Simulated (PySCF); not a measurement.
# Spin–spin coupling calculation, with input and output: C3H5FS

The run: spin–spin coupling calculation of C3H5FS. Method and program: PBE0/def2-TZVP indirect spin-spin coupling, non-relativistic, gas phase (PySCF 2.14.0).

The run did not end well. The geometry comes from this level: GFN2-xTB.

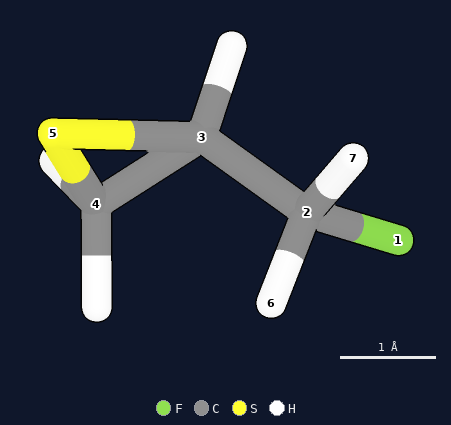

Figure 1. The structure as given in the input (stick view, seen at a tilt; atoms are numbered from 1 in the order of the input). Bond lengths as drawn: C–C 1.48 to 1.51 Å, C–F 1.37 Å, C–H 1.08 to 1.10 Å and C–S 1.80 Å.

### Input
```
{"job": {"kind": "j", "xc": "PBE0", "basis": "def2-TZVP", "scf": {"guess": "random", "max_cycle": 2}}, "charge": 0, "multiplicity": 1}
F      1.557931     0.836496    -1.164657
C      1.235502     0.130797    -0.029753
C     -0.199892     0.396387     0.344633
C     -1.282964    -0.409554    -0.270726
S     -0.962404    -0.793342     1.459512
H      1.398170    -0.929247    -0.250023
H      1.921811     0.463720     0.756070
H     -0.413554     1.435379     0.574122
H     -2.234374     0.063355    -0.471927
H     -1.011344    -1.189335    -0.969779
```

The first line tells a small driver script what to run in PySCF; the rest is the geometry in Å.

Machine: 1 CPU thread, shared host.

Command:
```bash
OMP_NUM_THREADS=1 python <driver script> task.json out
```

### The program's output
```
start from random orthonormal orbitals
final grid: 83840 points
cycle   1  E = -483.5224185296  dE = -3.963e+02  |g| = 2.982e+01  |ddm| = 1.989e+03
cycle   2  E = -420.8817754293  dE =  6.264e+01  |g| = 1.565e+01  |ddm| = 4.297e+01
SCF not converged, last energy = -420.8817754293
```

### What the run reported

- outcome: not converged
- total energy: −420.881775 hartree
- HOMO: −21.22 eV
- LUMO: −19.70 eV
- dipole moment: 167.52 D
- wall time: 4 s
- peak memory: 0.7 GiB

### What went wrong

Some settings of this run were drawn to be unusual or wrong. The run did not converge. At least one of its steps failed, so the values that rest on that step are not results.

Hardware: one thread of Intel Xeon Platinum 8488C. The machine was shared with other jobs.
